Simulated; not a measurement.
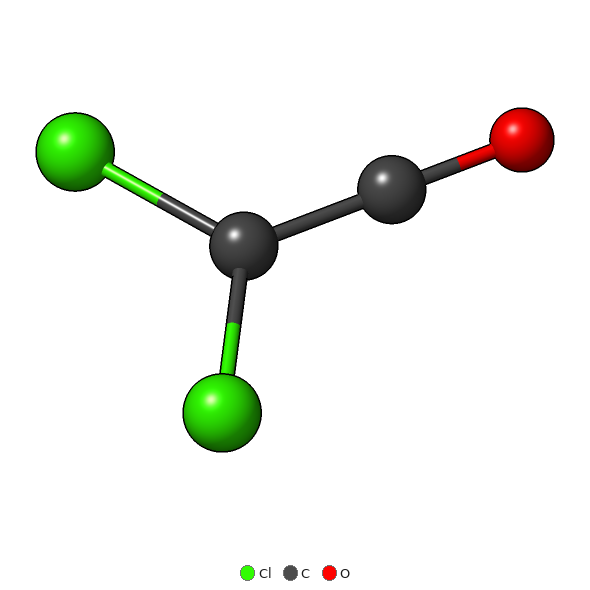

Starting geometry of the run.

Input file:

```yaml
crystal:
  periodic: [false, false, false]
  atoms:
    - {symbol: Cl, position_ang: [0.196458, 1.566478, 1.120906]}
    - {symbol: C, position_ang: [0.173484, -0.877102, 0.169744]}
    - {symbol: C, position_ang: [-0.066463, 0.388604, -0.091517]}
    - {symbol: Cl, position_ang: [-0.637978, 0.838413, -1.639913]}
    - {symbol: O, position_ang: [0.384500, -1.990093, 0.399479]}
basis:
  gaussian: {orbitals: def2-SVP}
hamiltonian: {xc: {name: revPBE}, dispersion: d4}
md: {timestep: 1 fs, n_steps: 50, ensemble: nve, temperature: 300, initial_velocities: maxwell_boltzmann, seed: 666}
```

Command:

```sh
dft run in.yaml --threads 2 --pin off --events-out ev --progress --plain --max-ram 4352MiB
```

Output (its end):

```
mean field -29147.87075087 eV, -1071.1644929579 hartree, gradient 2.3e-5 eV, S^2 0.000000; 1 other end points of the search recorded, 0 dependent functions left out
the calculation of the forces begins
reference -29147.87077701 eV, -1071.1644939189 hartree; 27, 27 occupied and 51, 51 virtual orbitals, 849 factors
md step    50: t =    50.00 fs  T =   230.6 K  F+E_penalty+E_count = -29148.30257069 eV  E_kin = 0.089433 eV  conserved = -29148.21313737 eV  (29 SCF iters)
Total energy: -29148.30259684 eV, -1071.1803630046 hartree
Atom 0 at     0.192257     1.550919     1.108131 Å, force     0.205430     0.797691     0.965062 eV/Å
Atom 1 at     0.150843    -0.932155     0.192362 Å, force    -0.413971     3.282957    -0.731855 eV/Å
Atom 2 at    -0.028253     0.379681    -0.087155 Å, force    -0.409193    -1.205903    -1.154682 eV/Å
Atom 3 at    -0.655571     0.889456    -1.665600 Å, force     0.191943    -0.359790     0.403160 eV/Å
Atom 4 at     0.421102    -2.020688     0.464447 Å, force     0.425792    -2.514956     0.518315 eV/Å
Dipole moment:    -0.008733     0.004700     0.039315 e Å
```

Self-consistency was reached.

The run behind this (5 atoms in its input) took 20 s (wall time) on 2 threads of AMD EPYC 9R45. The host was shared, so the time is rough. The program was a development build.
